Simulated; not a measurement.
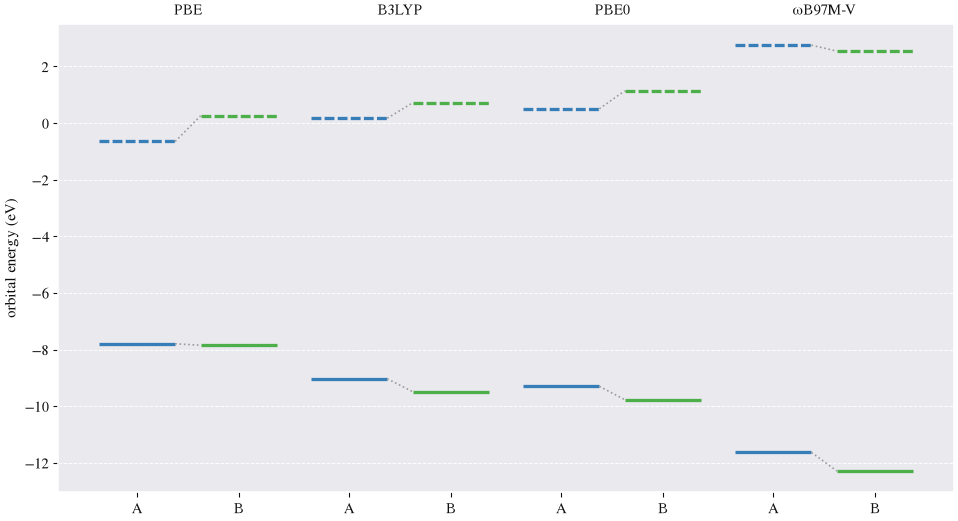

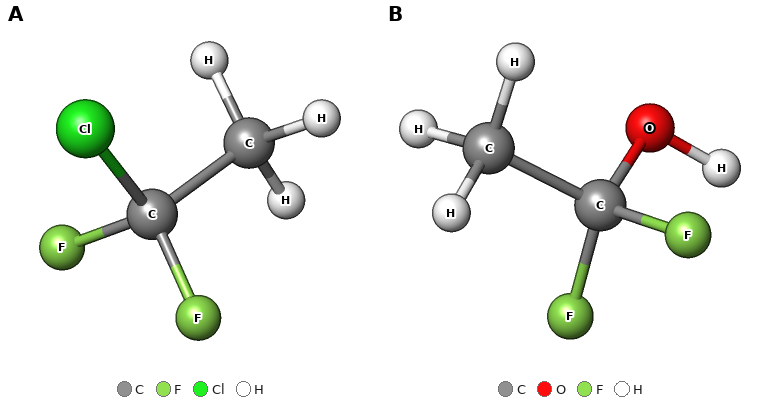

One change: A, C₂H₃ClF₂ (SMILES CC(F)(F)Cl), becomes B, C₂H₄F₂O (SMILES CC(O)(F)F). Cl on C is replaced by OH. HOMO (solid) and LUMO (dashed) computed in def2-TZVPP at PBE0-D4/def2-TZVP geometries, both minima by their frequencies, gas phase. Empty levels above zero depend strongly on the basis.

Q: What does the change do to HOMO and LUMO?

A: PBE: the HOMO falls by 0.05 eV, the LUMO rises by 0.91 eV, and the separation goes from 7.15 to 8.11 eV. B3LYP: the HOMO falls by 0.46 eV, the LUMO rises by 0.55 eV, and the separation goes from 9.20 to 10.21 eV. PBE0: the HOMO falls by 0.47 eV, the LUMO rises by 0.64 eV, and the separation goes from 9.81 to 10.91 eV. ωB97M-V: the HOMO falls by 0.66 eV, the LUMO falls by 0.21 eV, and the separation goes from 14.39 to 14.83 eV.

Q: Do the functionals agree on the effect?

A: Not on every direction; the HOMO shift lies between −0.66 and −0.05 eV and the LUMO shift between −0.21 and 0.91 eV, while the separations themselves differ by up to 7.2 eV between functionals.
